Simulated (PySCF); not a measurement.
BSi2H4ClO3F2 (charge −1): geometry relaxation

BSi2H4ClO3F2, charge −1, multiplicity 2, computed with PBE0-D3(BJ)/def2-SVP geometry optimisation, gas phase (PySCF 2.14.0).

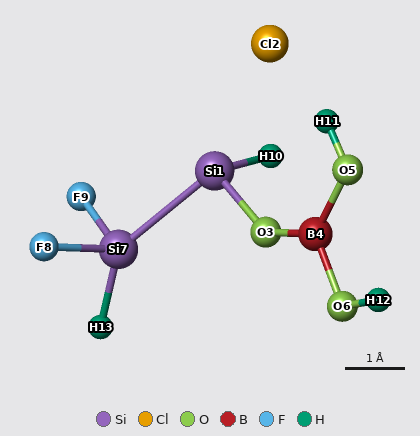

**Figure 1.** The starting structure (ball-and-stick view, seen at a tilt; atoms are numbered from 1 in the order of the input). Sticks are drawn by distance; a stretched bond gets none, so the picture shows separate pieces. Bond lengths as drawn: B–O 1.28 to 1.40 Å, F–Si 1.62 to 1.63 Å, H–O 0.95 to 0.98 Å, H–Si 1.47 to 1.48 Å, O–Si 1.69 Å and Si–Si 2.27 Å.

### Results in brief

```tsv
quantity	value
outcome	converged
total energy	−1490.676573 hartree
⟨S²⟩	0.756
point group	C1
hardware	1 CPU thread, shared host
wall time	6.8 min
peak memory	0.79 GiB
```

### The input
```
{"job": {"xc": "PBE0", "basis": "def2-SVP", "d3": "d3bj", "grid": 2, "kind": "geom", "shake": 0.01}, "charge": -1, "multiplicity": 2}
Si     0.665047    -0.814003    -0.233921
Cl    -0.930679    -2.787349     0.375164
O     -0.525555     0.379996    -0.144478
B     -1.770788     0.568280     0.093810
O     -2.688544    -0.413114     0.425891
O     -2.297232     1.860527    -0.012656
Si     2.570969     0.400049    -0.063309
F      2.989108     0.558323     1.504767
F      3.695356    -0.689454    -0.466852
H      0.517851    -1.276395    -1.626549
H     -2.267939    -1.290615     0.488163
H     -3.223225     1.869929     0.194463
H      3.275841     1.616453    -0.527089
```

The first line tells a small driver script what to run in PySCF; the rest is the geometry in Å.

Run as:
```bash
OMP_NUM_THREADS=1 python <driver script> task.json out
```

### What the program printed
```
step   0  E = -1490.65552775  max force = 0.090451
step   1  E = -1490.67167320  max force = 0.022753
step   2  E = -1490.66385427  max force = 0.031258
step   3  E = -1490.67048262  max force = 0.027931
step   4  E = -1490.67272013  max force = 0.022705
step   5  E = -1490.67488757  max force = 0.009328
step   6  E = -1490.67581359  max force = 0.006206
step   7  E = -1490.67496262  max force = 0.005375
step   8  E = -1490.67614210  max force = 0.002606
step   9  E = -1490.67638274  max force = 0.001765
step  10  E = -1490.67643266  max force = 0.001504
step  11  E = -1490.67652553  max force = 0.000802
step  12  E = -1490.67654959  max force = 0.000764
step  13  E = -1490.67656744  max force = 0.000386
step  14  E = -1490.67657306  max force = 0.000099
optimisation converged
```

### Trajectory as extended XYZ (Å, eV, eV/Å), 15 frames, from step=0 to step=14
```
13
Properties=species:S:1:pos:R:3:forces:R:3 step=0 energy=-40562.80299
Si    0.6651   -0.8140   -0.2339   -1.6521  -0.7714   0.0041
Cl   -0.9307   -2.7873    0.3752    0.5937   0.3116   0.0222
O    -0.5256    0.3800   -0.1445    3.4369  -0.2437  -0.3126
B    -1.7708    0.5683    0.0938   -4.6512   0.3195   0.7772
O    -2.6885   -0.4131    0.4259    0.0817   0.9145  -0.0482
O    -2.2972    1.8605   -0.0127    1.0629  -0.0924  -0.1583
Si    2.5710    0.4001   -0.0633    1.2161   0.2736   0.6515
F     2.9891    0.5583    1.5048   -0.4711   0.2253   0.8661
F     3.6954   -0.6895   -0.4668    0.6180  -1.0257  -0.7807
H     0.5179   -1.2764   -1.6265    0.4362  -0.1858  -0.5308
H    -2.2679   -1.2906    0.4882    0.1806  -0.2325  -0.0415
H    -3.2232    1.8699    0.1945   -0.5639  -0.2407   0.1430
H     3.2758    1.6164   -0.5271   -0.2879   0.7479  -0.5919
13
Properties=species:S:1:pos:R:3:forces:R:3 step=1 energy=-40563.24233
Si    0.6412   -0.8368   -0.2592   -0.9267  -0.0898  -0.2273
Cl   -0.7136   -2.5994    0.4151    0.0594  -0.2988   0.2113
O    -0.5405    0.3821   -0.1537    0.9217   0.0853   0.0632
B    -1.8330    0.5831    0.0963   -1.1700  -0.0372   0.1550
O    -2.7132   -0.4110    0.4351   -0.0419   0.1351   0.0628
O    -2.3461    1.8657   -0.0116    0.3702   0.0398  -0.0503
Si    2.5893    0.3613   -0.0575    0.7435  -0.1632   0.3966
F     2.9040    0.4909    1.5523   -0.1924   0.1831   0.2054
F     3.6907   -0.7768   -0.4966    0.1866  -0.2153  -0.2960
H     0.5534   -1.2753   -1.6817    0.3386  -0.0447  -0.3091
H    -2.2253   -1.2605    0.4977   -0.1550   0.1194  -0.0225
H    -3.2789    1.8588    0.2045   -0.1372  -0.1328   0.0361
H     3.2823    1.6006   -0.5332    0.0031   0.4190  -0.2252
13
Properties=species:S:1:pos:R:3:forces:R:3 step=2 energy=-40563.02956
Si    0.7086   -0.8320   -0.3218   -1.6074  -0.0704   0.1121
Cl   -1.0456   -2.8134    0.5788    0.6125   0.4123  -0.2461
O    -0.5060    0.3502   -0.1700    0.9207  -0.5040   0.0542
B    -1.8076    0.5378    0.0923   -1.5172   0.1240   0.2402
O    -2.7621   -0.3858    0.4375    0.4746   0.2925  -0.0998
O    -2.2737    1.8362   -0.0150    0.2907   0.3094  -0.0870
Si    2.6351    0.4135   -0.0672    1.1060  -0.3937   0.6739
F     2.9236    0.4948    1.5527   -0.2029   0.1611  -0.0407
F     3.7751   -0.6736   -0.5495    0.0064  -0.0392  -0.2080
H     0.6523   -1.2165   -1.7661    0.1458  -0.2094  -0.1706
H    -2.3699   -1.2819    0.5339    0.1587  -0.1703  -0.0231
H    -3.2073    1.8562    0.2031   -0.0629  -0.1354   0.0217
H     3.2877    1.6969   -0.5011   -0.3252   0.2230  -0.2269
13
Properties=species:S:1:pos:R:3:forces:R:3 step=3 energy=-40563.20993
Si    0.6748   -0.8347   -0.2864   -1.4363  -0.2584   0.0198
Cl   -0.8730   -2.7072    0.4881    0.5030   0.2613  -0.1213
O    -0.5233    0.3667   -0.1601    0.8626  -0.1996   0.0745
B    -1.8215    0.5618    0.0953   -1.3001   0.0106   0.1879
O    -2.7399   -0.3980    0.4362    0.2300   0.2395  -0.0213
O    -2.3107    1.8526   -0.0124    0.3255   0.1753  -0.0662
Si    2.6121    0.3875   -0.0624    0.9479  -0.2954   0.5474
F     2.9153    0.4964    1.5523   -0.2011   0.1706   0.0750
F     3.7319   -0.7277   -0.5215    0.0926  -0.1175  -0.2504
H     0.6012   -1.2499   -1.7189    0.2255  -0.1513  -0.2153
H    -2.2982   -1.2720    0.5140    0.0188  -0.0219  -0.0289
H    -3.2443    1.8596    0.2038   -0.0928  -0.1351   0.0272
H     3.2857    1.6476   -0.5204   -0.1755   0.3221  -0.2284
13
Properties=species:S:1:pos:R:3:forces:R:3 step=4 energy=-40563.27082
Si    0.6568   -0.8359   -0.2848   -1.1676  -0.2063  -0.0280
Cl   -0.7923   -2.6522    0.4778    0.3486   0.0926  -0.0448
O    -0.5323    0.3744   -0.1616    0.7067  -0.0665   0.0856
B    -1.8320    0.5717    0.0941   -1.0185  -0.0294   0.1371
O    -2.7313   -0.4035    0.4365    0.1153   0.1602   0.0139
O    -2.3306    1.8585   -0.0135    0.2948   0.1131  -0.0517
Si    2.6058    0.3720   -0.0591    0.8162  -0.2611   0.4443
F     2.9042    0.4828    1.5567   -0.1816   0.1692   0.0893
F     3.7192   -0.7520   -0.5156    0.0965  -0.1116  -0.2343
H     0.5854   -1.2530   -1.7178    0.2309  -0.1188  -0.2138
H    -2.2658   -1.2655    0.5106   -0.0637   0.0522  -0.0251
H    -3.2642    1.8574    0.2047   -0.0802  -0.1222   0.0233
H     3.2873    1.6279   -0.5205   -0.0974   0.3286  -0.1957
13
Properties=species:S:1:pos:R:3:forces:R:3 step=5 energy=-40563.32980
Si    0.6303   -0.8473   -0.3135   -0.4293   0.1301  -0.0671
Cl   -0.6993   -2.5646    0.5169    0.0301  -0.2649   0.0388
O    -0.5458    0.3747   -0.1722    0.2254  -0.0161   0.0962
B    -1.8546    0.5736    0.0917   -0.3037   0.0065   0.0082
O    -2.7434   -0.4048    0.4430    0.1197  -0.0187   0.0231
O    -2.3477    1.8595   -0.0148    0.1114   0.0807  -0.0208
Si    2.6122    0.3435   -0.0536    0.4796  -0.1945   0.1862
F     2.8684    0.4489    1.5722   -0.1006   0.1297  -0.0014
F     3.7383   -0.7705   -0.5215   -0.0053  -0.0087  -0.1023
H     0.5964   -1.2444   -1.7617    0.1025  -0.0884  -0.0965
H    -2.2517   -1.2523    0.5204   -0.1848   0.1031  -0.0061
H    -3.2813    1.8492    0.2106   -0.0206  -0.0577   0.0038
H     3.2886    1.6170   -0.5101   -0.0244   0.1989  -0.0620
13
Properties=species:S:1:pos:R:3:forces:R:3 step=6 energy=-40563.35499
Si    0.6230   -0.8581   -0.2677   -0.2897  -0.1070  -0.2284
Cl   -0.7769   -2.6460    0.4068    0.0468  -0.0596   0.0833
O    -0.5393    0.3745   -0.1427    0.0310   0.0024   0.1023
B    -1.8569    0.5843    0.1115    0.0553  -0.1310  -0.0445
O    -2.7534   -0.3948    0.4341    0.0855   0.0162   0.0152
O    -2.3260    1.8794    0.0232   -0.0132  -0.0180   0.0286
Si    2.6396    0.3395   -0.0564    0.3191  -0.0349   0.0896
F     2.8623    0.5520    1.5647    0.0008   0.0188  -0.1139
F     3.8007   -0.7585   -0.4864   -0.1481   0.0620   0.0681
H     0.6165   -1.3162   -1.7073    0.1214   0.0880   0.0166
H    -2.2846   -1.2592    0.4803   -0.1211   0.1426  -0.0091
H    -3.2637    1.8646    0.2368    0.0096   0.0089  -0.0149
H     3.2690    1.6211   -0.5892   -0.0976   0.0116   0.0070
13
Properties=species:S:1:pos:R:3:forces:R:3 step=7 energy=-40563.33184
Si    0.6117   -0.8691   -0.3539    0.0970  -0.0428   0.2764
Cl   -0.8018   -2.6801    0.5625    0.1507   0.2196  -0.2321
O    -0.5365    0.3632   -0.1747   -0.0199  -0.0861  -0.0408
B    -1.8503    0.5794    0.0958    0.0369  -0.1035   0.0120
O    -2.7486   -0.3878    0.4411    0.0308   0.0698  -0.0095
O    -2.3064    1.8797    0.0084   -0.0399  -0.0659   0.0098
Si    2.6357    0.3275   -0.0439    0.0812  -0.0354  -0.0564
F     2.8484    0.5049    1.5805   -0.0090  -0.0470  -0.1046
F     3.8039   -0.7426   -0.5131   -0.0842   0.0785   0.0948
H     0.6622   -1.2521   -1.8167   -0.1357  -0.0201   0.0658
H    -2.2948   -1.2574    0.5197   -0.0147   0.0765  -0.0140
H    -3.2413    1.8699    0.2342    0.0039   0.0335  -0.0047
H     3.2279    1.6472   -0.5324   -0.0971  -0.0771   0.0033
13
Properties=species:S:1:pos:R:3:forces:R:3 step=8 energy=-40563.36393
Si    0.6121   -0.8816   -0.3181    0.1158  -0.0328   0.1064
Cl   -0.7871   -2.6564    0.4796    0.0563   0.0397  -0.0909
O    -0.5347    0.3549   -0.1575   -0.0758  -0.0181   0.0093
B    -1.8486    0.5780    0.1048    0.1340  -0.0041  -0.0365
O    -2.7534   -0.3844    0.4404   -0.0204   0.0050   0.0212
O    -2.2988    1.8799    0.0184   -0.0419  -0.0239   0.0111
Si    2.6306    0.3275   -0.0444    0.0256   0.0050  -0.0793
F     2.8546    0.5369    1.5736   -0.0005  -0.0390  -0.0371
F     3.8003   -0.7466   -0.4954   -0.0388   0.0397   0.0691
H     0.6539   -1.2890   -1.7728   -0.0621   0.0097   0.0410
H    -2.2962   -1.2511    0.5040   -0.0530   0.0280  -0.0071
H    -3.2353    1.8760    0.2372    0.0060   0.0262  -0.0073
H     3.2128    1.6385   -0.5621   -0.0451  -0.0356   0.0000
13
Properties=species:S:1:pos:R:3:forces:R:3 step=9 energy=-40563.37048
Si    0.6204   -0.9111   -0.2873    0.0111  -0.0282  -0.0801
Cl   -0.8140   -2.6570    0.4042    0.0178  -0.0908   0.0258
O    -0.5226    0.3315   -0.1344   -0.0613   0.0185   0.0443
B    -1.8334    0.5735    0.1195    0.0877   0.0802  -0.0449
O    -2.7624   -0.3700    0.4457    0.0228  -0.0301   0.0163
O    -2.2618    1.8832    0.0334   -0.0183   0.0107   0.0053
Si    2.6257    0.3239   -0.0595   -0.0113   0.0223   0.0359
F     2.8233    0.5584    1.5575    0.0514   0.0191   0.0154
F     3.8339   -0.7207   -0.4686   -0.0154  -0.0080   0.0191
H     0.6536   -1.3237   -1.7375   -0.0083   0.0008  -0.0248
H    -2.3215   -1.2450    0.4925   -0.0587   0.0098  -0.0020
H    -3.2008    1.8996    0.2397    0.0072   0.0031  -0.0035
H     3.1697    1.6400   -0.5978   -0.0247  -0.0073  -0.0068
13
Properties=species:S:1:pos:R:3:forces:R:3 step=10 energy=-40563.37184
Si    0.6185   -0.9212   -0.2734   -0.0025  -0.0142  -0.0137
Cl   -0.8332   -2.6806    0.3683    0.0061  -0.0493   0.0347
O    -0.5190    0.3267   -0.1233   -0.0774   0.0425   0.0364
B    -1.8289    0.5776    0.1223    0.0628   0.0094  -0.0210
O    -2.7613   -0.3660    0.4406   -0.0101  -0.0147   0.0120
O    -2.2512    1.8897    0.0395   -0.0069  -0.0113   0.0039
Si    2.6170    0.3281   -0.0396    0.0426   0.0027  -0.0136
F     2.8858    0.5980    1.5615   -0.0402  -0.0293   0.0164
F     3.8000   -0.7378   -0.4639    0.0399   0.0023  -0.0008
H     0.6574   -1.3296   -1.7253    0.0419   0.0356  -0.0116
H    -2.3289   -1.2460    0.4778   -0.0419   0.0369  -0.0039
H    -3.1918    1.9098    0.2377    0.0039  -0.0014  -0.0009
H     3.1457    1.6339   -0.6147   -0.0182  -0.0092  -0.0377
13
Properties=species:S:1:pos:R:3:forces:R:3 step=11 energy=-40563.37437
Si    0.6162   -0.9269   -0.2858    0.0171  -0.0412  -0.0109
Cl   -0.8405   -2.6911    0.3873    0.0300   0.0115  -0.0102
O    -0.5164    0.3251   -0.1276   -0.0113   0.0225   0.0124
B    -1.8238    0.5808    0.1222    0.0234  -0.0129   0.0036
O    -2.7565   -0.3601    0.4473   -0.0221  -0.0050   0.0050
O    -2.2436    1.8937    0.0391    0.0024  -0.0124  -0.0025
Si    2.6177    0.3171   -0.0483    0.0274   0.0228   0.0229
F     2.8516    0.5811    1.5592   -0.0136  -0.0113   0.0085
F     3.8314   -0.7205   -0.4559   -0.0034  -0.0144  -0.0006
H     0.6558   -1.3221   -1.7419   -0.0060   0.0022  -0.0010
H    -2.3289   -1.2423    0.4862   -0.0257   0.0363  -0.0033
H    -3.1832    1.9160    0.2412    0.0000  -0.0016   0.0008
H     3.1304    1.6317   -0.6156   -0.0183   0.0035  -0.0248
13
Properties=species:S:1:pos:R:3:forces:R:3 step=12 energy=-40563.37502
Si    0.6199   -0.9381   -0.2866    0.0110  -0.0167  -0.0129
Cl   -0.8492   -2.6895    0.3817    0.0255  -0.0077  -0.0080
O    -0.5110    0.3157   -0.1227   -0.0382   0.0019   0.0203
B    -1.8175    0.5776    0.1266    0.0393   0.0300  -0.0210
O    -2.7620   -0.3531    0.4478    0.0103  -0.0232   0.0026
O    -2.2269    1.8933    0.0438   -0.0100   0.0192   0.0014
Si    2.6162    0.3165   -0.0490   -0.0291  -0.0109   0.0189
F     2.8407    0.5830    1.5595    0.0109   0.0043  -0.0080
F     3.8367   -0.7150   -0.4518    0.0080   0.0107   0.0035
H     0.6608   -1.3265   -1.7449   -0.0129  -0.0041   0.0019
H    -2.3416   -1.2381    0.4845   -0.0189   0.0051   0.0017
H    -3.1669    1.9221    0.2434    0.0019   0.0016   0.0005
H     3.1109    1.6347   -0.6249    0.0024  -0.0101  -0.0007
13
Properties=species:S:1:pos:R:3:forces:R:3 step=13 energy=-40563.37551
Si    0.6184   -0.9486   -0.2854    0.0186  -0.0029  -0.0180
Cl   -0.8524   -2.6942    0.3713   -0.0016  -0.0199   0.0047
O    -0.5075    0.3105   -0.1180   -0.0043   0.0068   0.0124
B    -1.8118    0.5806    0.1290    0.0125   0.0017  -0.0122
O    -2.7608   -0.3481    0.4459    0.0004  -0.0032   0.0013
O    -2.2152    1.8987    0.0494   -0.0004   0.0017   0.0016
Si    2.6117    0.3108   -0.0483   -0.0163   0.0061   0.0114
F     2.8346    0.5879    1.5584    0.0030   0.0047  -0.0041
F     3.8454   -0.7078   -0.4427    0.0003  -0.0019  -0.0021
H     0.6565   -1.3332   -1.7447   -0.0056  -0.0009   0.0004
H    -2.3452   -1.2350    0.4798   -0.0109   0.0077   0.0000
H    -3.1555    1.9315    0.2467   -0.0014  -0.0005   0.0018
H     3.0921    1.6296   -0.6339    0.0057   0.0006   0.0028
13
Properties=species:S:1:pos:R:3:forces:R:3 step=14 energy=-40563.37566
Si    0.6192   -0.9541   -0.2859    0.0036  -0.0020  -0.0049
Cl   -0.8579   -2.7001    0.3677    0.0028  -0.0049   0.0006
O    -0.5049    0.3069   -0.1162    0.0045   0.0014   0.0051
B    -1.8084    0.5804    0.1291   -0.0016   0.0014   0.0038
O    -2.7607   -0.3458    0.4438   -0.0006  -0.0019  -0.0031
O    -2.2079    1.9000    0.0526    0.0010  -0.0001  -0.0024
Si    2.6088    0.3106   -0.0467   -0.0028   0.0048   0.0023
F     2.8337    0.5933    1.5586   -0.0040   0.0007  -0.0009
F     3.8466   -0.7034   -0.4394    0.0016  -0.0027  -0.0027
H     0.6562   -1.3358   -1.7459   -0.0019  -0.0013   0.0002
H    -2.3486   -1.2342    0.4769   -0.0045   0.0035  -0.0007
H    -3.1482    1.9350    0.2495   -0.0009  -0.0010   0.0015
H     3.0825    1.6296   -0.6367    0.0029   0.0021   0.0013
```

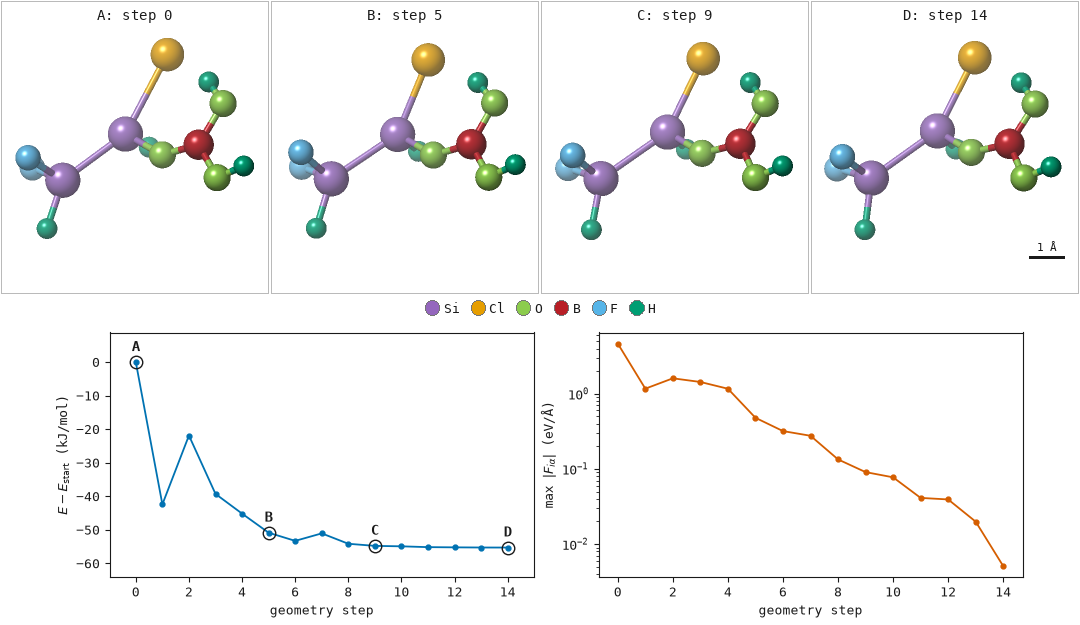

**Figure 2.** Frames of the relaxation (ball-and-stick view, seen at a tilt) above the curves, on which the letters mark them (steps are counted from 0).

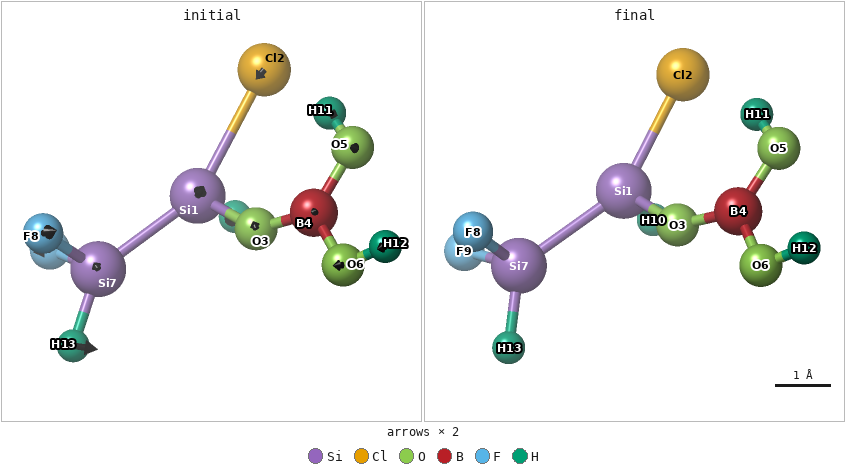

**Figure 3.** Before (left) and after (right) the relaxation, at one scale (ball-and-stick view, seen at a tilt). The black arrows give the displacements, magnified 2 times. After 14 geometry steps the energy has fallen by 55.3 kJ/mol. Largest force component: 4.7 eV/Å at the start, 0.0051 eV/Å at the end. The largest move after the best rigid fit is that of H13, 0.23 Å. Largest moves by element: H 0.23 Å, F 0.18 Å, Si 0.15 Å, Cl 0.12 Å, O 0.10 Å, B 0.05 Å. Distances before and after: Si1–Cl2 2.610 → 2.379 Å, Si1–Si7 2.266 → 2.370 Å, O3–B4 1.282 → 1.354 Å, Si7–H13 1.480 → 1.521 Å. Among the angles that change: Si1–Si7–H13 144.8° → 133.3°, Cl2–Si1–H10 85.5° → 95.5°, Si7–Si1–H10 108.8° → 102.2°. (Atoms are counted from 1 in the order of the input.)

Hardware used: one thread of Arm Neoverse V1. The machine was shared with other jobs.
